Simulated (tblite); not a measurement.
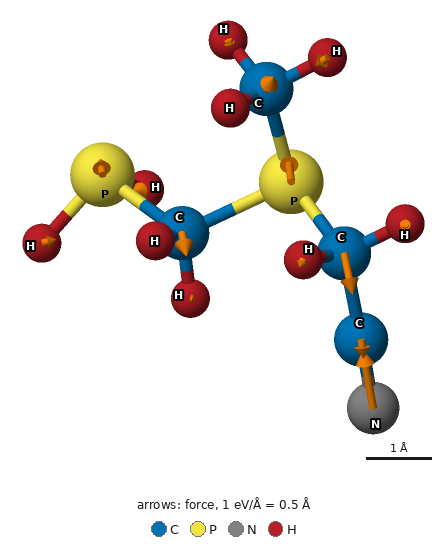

Starting geometry of C4H9NP2 with the computed forces as orange arrows. The picture is a ball-and-stick view, seen at a tilt.

Theory: GFN2-xTB geometry optimisation, gas phase in tblite. 

> What follows when this structure is relaxed?

It isn't relaxed: the largest force vector, on the N atom, is 1.97 eV/Å. The final displacements have little in common with the starting forces (cosine between the two patterns 0.25). The energy falls by 0.192 eV in 60 geometry steps. An H atom moves most after the best rigid fit: 0.18 Å. Largest moves by element: H 0.18 Å, N 0.17 Å, P 0.13 Å, C 0.09 Å. Some distances before and after: C–P 1.834 → 1.883 Å, C–C 1.473 → 1.432 Å, H–P 1.429 → 1.393 Å, C–P 1.843 → 1.865 Å. Bond angles that change, for instance: P–C–P 115.4° → 107.0°, C–P–C 100.8° → 97.2°, P–C–H 111.4° → 108.0°.

The GFN2-xTB geometry optimisation behind this (16 atoms in its input) needed 0.38 s of wall time on one thread of Arm Neoverse V1, with a peak memory of 0.24 GiB. The host was shared, so the time is rough.
